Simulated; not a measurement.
# C4H12Si2: molecular dynamics, part 3 of 3

Aim: follow the molecule's vibrations and see whether its bonds hold. The start is relaxed first. Runs: 76 steps of 0.5 fs at constant energy, with velocities drawn for 300 K; 99 steps of 0.5 fs under a Langevin thermostat at 700 K; 40 steps of 4 fs under a Langevin thermostat at 2000 K. SMILES of the start: CC1([SiH3])CC[SiH2]1.

UKS revPBE-D4/STO-3G. The steps go on from the part before.

**10. Snapshots as a file**

Positions (Å) and forces (eV/Å):

```xyz
18
time_fs=8.0 T=252 dE=1.1555
C    -0.214   -1.700    0.431   -1.116   -0.136    0.526
C     0.314   -0.280    0.061   -0.747    1.058   -0.488
Si    2.100   -0.286   -0.591   -0.188   -0.463   -0.416
C    -0.773    0.389   -0.951   -1.003    1.682   -1.686
C    -1.744    1.308   -0.002    1.813   -2.301    1.825
Si   -0.284    1.079    1.288    0.040   -0.905    0.303
H     0.406   -2.190    1.222   -0.247    0.369    0.116
H    -0.185   -2.451   -0.432   -0.504    1.045    0.605
H    -1.285   -1.510    0.847    1.482   -1.182   -0.774
H     2.074   -1.195   -1.712    0.006   -0.152   -0.475
H     2.239    1.069   -1.194    0.703   -0.543    0.660
H     3.168   -0.971    0.261   -0.957    1.349   -0.342
H    -0.392    1.192   -1.687    0.504   -1.177    1.001
H    -1.342   -0.282   -1.641    0.151   -0.444    0.487
H    -1.848    2.296   -0.372    0.137    1.896   -0.834
H    -2.784    1.007    0.276    0.681   -0.744   -0.117
H     0.699    2.166    1.385   -0.340    0.081   -0.070
H    -0.402    0.458    2.633   -0.415    0.566   -0.321
18
time_fs=16.5 T=429 dE=1.0932
C    -0.247   -1.674    0.457   -1.565    0.669    0.744
C     0.328   -0.247    0.099   -1.635   -0.069    0.248
Si    2.128   -0.333   -0.596   -2.408    0.414   -1.577
C    -0.810    0.453   -0.898    3.051    0.196   -0.705
C    -1.751    1.341    0.071    1.585   -1.879   -0.233
Si   -0.276    1.078    1.282   -0.004   -0.375    1.225
H     0.331   -2.195    1.248    0.323   -0.383   -0.614
H    -0.451   -2.224   -0.471    1.092   -0.880   -0.387
H    -1.309   -1.679    0.857    0.733    0.861    0.175
H     1.945   -1.137   -1.813    0.495   -0.214    0.366
H     2.372    0.982   -1.136    0.324    0.457    0.102
H     3.248   -0.734    0.190    0.376   -0.417    0.698
H    -0.115    1.126   -1.504   -1.429   -0.295   -0.079
H    -1.220   -0.350   -1.536   -0.689    0.334   -0.340
H    -1.845    2.358   -0.314   -0.260    0.511   -0.194
H    -2.754    0.855    0.170    0.554    0.321    0.534
H     0.678    2.156    1.374   -0.008    0.668   -0.228
H    -0.370    0.583    2.647   -0.537    0.082    0.264
18
time_fs=25.0 T=502 dE=1.1874
C    -0.326   -1.648    0.467    2.964    0.428    0.223
C     0.258   -0.227    0.159    2.026   -1.352   -2.498
Si    2.110   -0.369   -0.624   -1.160    1.560    0.561
C    -0.739    0.503   -0.864   -0.686   -0.068   -2.245
C    -1.682    1.314    0.117   -0.977   -0.271    0.250
Si   -0.264    1.072    1.294    0.292    3.437    3.187
H     0.438   -2.240    1.024   -0.642    0.441    1.123
H    -0.292   -2.240   -0.433   -1.244   -0.360   -1.453
H    -1.284   -1.539    0.955   -0.971   -0.694    0.374
H     1.967   -1.248   -1.803    0.434    0.171    0.423
H     2.581    0.986   -0.978   -0.817   -0.247   -0.613
H     3.280   -0.556    0.243   -0.536   -1.181    0.240
H    -0.206    1.171   -1.604   -0.178   -0.176    0.725
H    -1.346   -0.185   -1.504    0.379   -0.188    0.115
H    -2.019    2.348   -0.205    0.417   -1.030    0.197
H    -2.589    0.681    0.402    0.905    0.811   -0.501
H     0.545    2.348    1.288   -0.276   -1.124   -0.040
H    -0.555    0.774    2.700    0.069   -0.156   -0.068
18
time_fs=33.0 T=635 dE=0.8420
C    -0.348   -1.659    0.491    0.560    0.776    1.759
C     0.295   -0.264    0.167    0.367    1.238   -1.112
Si    2.064   -0.375   -0.626    0.000   -0.233    1.490
C    -0.676    0.528   -0.887   -2.262   -1.002    0.947
C    -1.612    1.281    0.150   -1.017    0.327   -0.294
Si   -0.259    1.122    1.369    1.160    1.306    0.920
H     0.254   -2.213    1.260    0.260   -0.082   -0.921
H    -0.514   -2.201   -0.425    0.147   -1.080   -0.872
H    -1.318   -1.602    1.011   -0.547    0.563   -0.224
H     2.086   -1.363   -1.665   -0.272   -0.251   -0.647
H     2.459    0.930   -1.181   -0.049   -0.298    0.248
H     3.082   -0.922    0.323   -0.528    0.666   -0.316
H    -0.349    1.302   -1.587    1.346    0.047   -0.253
H    -1.288   -0.189   -1.450    0.016   -0.384   -0.667
H    -2.123    2.223   -0.216    0.737   -0.731    0.480
H    -2.370    0.617    0.594   -0.642   -0.293   -0.804
H     0.550    2.342    1.236    0.301   -0.390    0.391
H    -0.720    0.921    2.752    0.423   -0.179   -0.126
18
time_fs=41.0 T=558 dE=1.2403
C    -0.363   -1.669    0.553   -1.484    1.003   -0.418
C     0.334   -0.257    0.115   -2.750    0.226    1.228
Si    2.034   -0.397   -0.614   -1.037   -2.128   -0.619
C    -0.705    0.526   -0.914    2.003   -1.294    2.301
C    -1.592    1.218    0.180    0.406    1.920   -2.142
Si   -0.214    1.185    1.452   -0.482   -3.171   -1.871
H     0.208   -2.254    1.334   -0.333    0.478   -0.594
H    -0.642   -2.352   -0.327    0.941    0.731    0.780
H    -1.408   -1.385    0.971    1.575   -0.620   -0.157
H     2.001   -1.464   -1.633   -0.038    0.332    0.167
H     2.358    0.780   -1.344    0.745    0.947    0.107
H     2.783   -0.994    0.439    1.285    0.331    0.555
H    -0.042    1.250   -1.401   -0.304    0.461   -0.805
H    -1.120   -0.224   -1.603   -0.636    0.289   -0.532
H    -2.052    2.151   -0.231    0.146   -0.098    0.515
H    -2.390    0.548    0.398   -1.304   -0.996    0.846
H     0.802    2.122    1.431    1.213    1.938   -0.065
H    -0.696    0.997    2.789    0.056   -0.348    0.701
18
time_fs=49.5 T=447 dE=1.2680
C    -0.423   -1.633    0.603    0.435    1.399   -0.852
C     0.268   -0.243    0.141    0.047   -0.815    0.829
Si    2.009   -0.435   -0.601    0.249    0.663    0.519
C    -0.667    0.488   -0.900    0.702    2.213   -0.121
C    -1.621    1.166    0.139    0.865    0.684    1.132
Si   -0.164    1.211    1.494    0.565   -1.246   -1.232
H     0.196   -2.173    1.333    0.176    0.017    0.499
H    -0.512   -2.334   -0.287   -0.599    0.715    0.754
H    -1.391   -1.300    1.091    0.468   -1.188   -0.653
H     1.954   -1.471   -1.604    0.177   -0.437   -0.149
H     2.478    0.801   -1.344   -0.378   -0.889    0.908
H     2.889   -0.798    0.538    0.017    0.135   -0.721
H    -0.002    1.276   -1.379   -0.693   -0.219    0.405
H    -1.154    0.030   -1.786   -0.083   -0.953    0.436
H    -2.025    2.152   -0.061   -0.561    0.741   -0.868
H    -2.462    0.473    0.360    0.266    0.219    0.496
H     1.039    2.212    1.596   -1.929   -0.841   -0.519
H    -0.572    0.961    2.917    0.275   -0.198   -0.864
```

Reading of run 2. Against a set 700 K the second half averages 531 K with a spread of 96 K; 66 meV/atom has gone into potential energy, and a thermostat that acts over some 100 fs has not made it up in 50 fs. The bonds all hold.

**11. Run 3**

40 steps of 4 fs under a Langevin thermostat at 2000 K, from the relaxed start.

The input, input.yaml:

```yaml
crystal:
  periodic: [false, false, false]
  atoms:
    - { symbol: C, position_ang: [-0.18103, -1.696783, 0.434657] }
    - { symbol: C, position_ang: [0.266152, -0.25724, 0.017925] }
    - { symbol: Si, position_ang: [2.051927, -0.25879, -0.599422] }
    - { symbol: C, position_ang: [-0.786335, 0.381508, -1.007628] }
    - { symbol: C, position_ang: [-1.639605, 1.270193, -0.010225] }
    - { symbol: Si, position_ang: [-0.285051, 1.052737, 1.291497] }
    - { symbol: H, position_ang: [0.44574, -2.090634, 1.261439] }
    - { symbol: H, position_ang: [-0.09917, -2.404609, -0.417046] }
    - { symbol: H, position_ang: [-1.236455, -1.710487, 0.777174] }
    - { symbol: H, position_ang: [2.211107, -1.167179, -1.729111] }
    - { symbol: H, position_ang: [2.433122, 1.0825, -1.023134] }
    - { symbol: H, position_ang: [2.953229, -0.681968, 0.465408] }
    - { symbol: H, position_ang: [-0.27743, 1.028417, -1.754348] }
    - { symbol: H, position_ang: [-1.375042, -0.376568, -1.56727] }
    - { symbol: H, position_ang: [-1.862656, 2.28444, -0.390337] }
    - { symbol: H, position_ang: [-2.59417, 0.777348, 0.25417] }
    - { symbol: H, position_ang: [0.612511, 2.196379, 1.429276] }
    - { symbol: H, position_ang: [-0.674343, 0.582037, 2.618774] }
magnetization:
  spin_polarized: true
basis:
  gaussian: { orbitals: STO-3G }
hamiltonian:
  xc: revpbe
  dispersion: d4
md:
  timestep: 4.0
  n_steps: 40
  ensemble: nvt_langevin
  temperature: 2000.0
  initial_velocities: maxwell_boltzmann
  seed: 515601
  friction: 0.01
```

The run is started by

```sh
> dft run input.yaml --threads 1 --pin off --max-ram 2048MiB --backend cpu --events-out ev --progress --plain --runs-dir out
```

Standard output:

```text
Warning: RAYON_NUM_THREADS=1 ignored (pool sized by the plan → 1); use --threads N
Engine: dft, aarch64-unknown-linux-gnu
Functional definition: revPBE
  parameter kappa = 1.245
  parameter beta = 0.06672455060314922
  exchange = pbe_x(kappa = kappa, mu = beta*pi^2/3)
  correlation = pbe_c(beta = beta)
718 factors; integrals over basis functions are off by at most 1.2e-5 eV
mean field evaluation 1: about -19859.5564 eV, gradient 1.7e1 eV
mean field evaluation 2: about -19859.2345 eV, gradient 1.8e1 eV
mean field evaluation 4: about -19861.4316 eV, gradient 5.5e-1 eV
mean field evaluation 8: about -19861.2632 eV, gradient 8.9e-3 eV
mean field -19861.26315466 eV, -729.8879584859 hartree, gradient 1.6e-5 eV, S^2 0.000000; 0 other end points of the search recorded, 0 dependent functions left out
[... from here on, the SCF cycles and remarks between the steps are left out, and one step in 2 is shown ...]
md step     0: t =     0.00 fs  T =  1888.9 K  F+E_penalty+E_count = -19862.71266851 eV  E_kin = 4.394840 eV  (25 SCF iters)
md step     1: t =     4.00 fs  T =  1178.9 K  F+E_penalty+E_count = -19857.98359117 eV  E_kin = 2.742892 eV  (27 SCF iters, 19 dispersion substeps)
md step     3: t =    12.00 fs  T = 93992.0 K  F+E_penalty+E_count = -19824.72555297 eV  E_kin = 218.689244 eV  (150 SCF iters, 43 dispersion substeps)
md step     5: t =    20.00 fs  T = 135716.9 K  F+E_penalty+E_count = -19805.30568355 eV  E_kin = 315.769891 eV  (114 SCF iters, 79 dispersion substeps)
md step     7: t =    28.00 fs  T = 130701.5 K  F+E_penalty+E_count = -19799.26577128 eV  E_kin = 304.100582 eV  (321 SCF iters, 85 dispersion substeps)
md step     9: t =    36.00 fs  T = 111067.6 K  F+E_penalty+E_count = -19794.12611160 eV  E_kin = 258.418720 eV  (621 SCF iters, 85 dispersion substeps)
md step    11: t =    44.00 fs  T = 102221.6 K  F+E_penalty+E_count = -19792.23020523 eV  E_kin = 237.836905 eV  (610 SCF iters, 85 dispersion substeps)
md step    13: t =    52.00 fs  T = 89208.7 K  F+E_penalty+E_count = -19790.79207755 eV  E_kin = 207.560083 eV  (780 SCF iters, 85 dispersion substeps)
md step    15: t =    60.00 fs  T = 75565.1 K  F+E_penalty+E_count = -19791.61622522 eV  E_kin = 175.815694 eV  (893 SCF iters, 85 dispersion substeps)
md step    17: t =    68.00 fs  T = 66301.9 K  F+E_penalty+E_count = -19791.36543952 eV  E_kin = 154.263404 eV  (743 SCF iters, 85 dispersion substeps)
md step    18: t =    72.00 fs  T = 61533.3 K  F+E_penalty+E_count = -19792.35363010 eV  E_kin = 143.168373 eV  (804 SCF iters, 85 dispersion substeps)
[... 5 lines left out ...]
[...]
Error: SIGTERM received: run cancelled behind 1227 evaluations of the mean field
```

Run time: 16 min. Hardware: 1 thread of Arm Neoverse V1, shared host.

**12. Frames and traces**

The run was stopped at its time limit after 18 steps, short of the number asked for. What follows covers the steps that were done.

The trajectory, every 2 steps (energies from step 0):

```
time (fs)   T (K)  potential energy change (meV/atom)
      0.0    1889                                 0.0
      8.0   19502                              1068.9
     16.0  106165                              3171.9
     24.0  143335                              3167.5
     32.0  117670                              3612.6
     40.0  110781                              3900.8
     48.0   95008                              3984.1
     56.0   82359                              3957.4
     64.0   70038                              3989.6
     72.0   61533                              3908.8
```

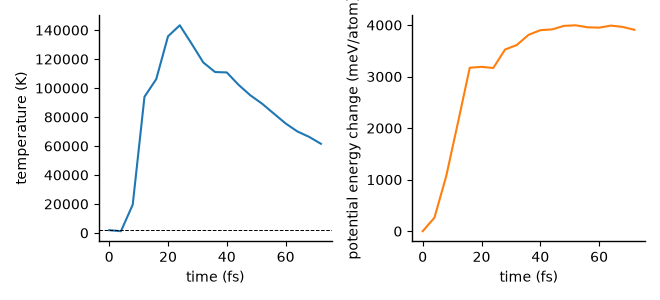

Traces against time; each panel has its own scale. The dashed line is the set temperature.

Bonds that form or break, judged by distance (formed within 1.15 times the sum of covalent radii and held on average over 12 fs, broken when stretched by half; pairs already stretched at the start don't count as bonds):

```
time (fs)     bond   event
     12.0    C1–H8  breaks
     12.0    C1–H9  breaks
     12.0   C4–H13  breaks
     12.0   C4–H14  breaks
     12.0   C5–H15  breaks
     12.0   C5–H16  breaks
     16.0    C1–H7  breaks
     20.0  Si3–H11  breaks
     20.0    C4–C5  breaks
     24.0    C1–C2  breaks
     24.0    C2–C4  breaks
     28.0   C2–Si3  breaks
     32.0   C2–Si6  breaks
     32.0   C5–Si6  breaks
```

1 more events follow.

On run 3: The run blows up, reaching 143335 K, so it describes no real motion.

**13. Summary of results**

This closing draws on all 3 parts.

| quantity | value |
| --- | --- |
| relaxation of the start | 8 moves, 0.972 eV lower |
| run 1: length | 76 steps of 0.5 fs |
| run 1: temperature, first and last step | 300 and 169 K |
| run 1: temperature, second half | mean 154 K, from 111 to 184 K |
| run 1: potential energy, second half | +17 meV/atom from this run's first step |
| run 1: largest change of the total energy | 0.15 meV/atom |
| run 1: bonds formed or broken | 0 |
| run 2: length | 99 steps of 0.5 fs |
| run 2: temperature, first and last step | 661 and 447 K |
| run 2: temperature, second half | mean 531 K, from 343 to 687 K |
| run 2: potential energy, second half | +66 meV/atom from this run's first step |
| run 2: bonds formed or broken | 0 |
| run 3: length | 18 steps of 4 fs, cut short |
| run 3: temperature, first and last step | 1889 and 61533 K |
| run 3: temperature, second half | mean 86409 K, from 61533 to 111068 K |
| run 3: potential energy, second half | +3938 meV/atom from this run's first step |
| run 3: bonds formed or broken | 15 |

Mean temperatures of the second halves: 154 K, 531 K, none that means anything (unstable run). Bonds changed in run 3 (an artefact of the unstable or too long step). The run was cut short, and these figures cover the steps done. Averages from a run of 72 fs with 18 atoms are rough. The nuclei move classically, without zero-point motion, which matters most for hydrogen. In so small a basis the energies are only a sketch.
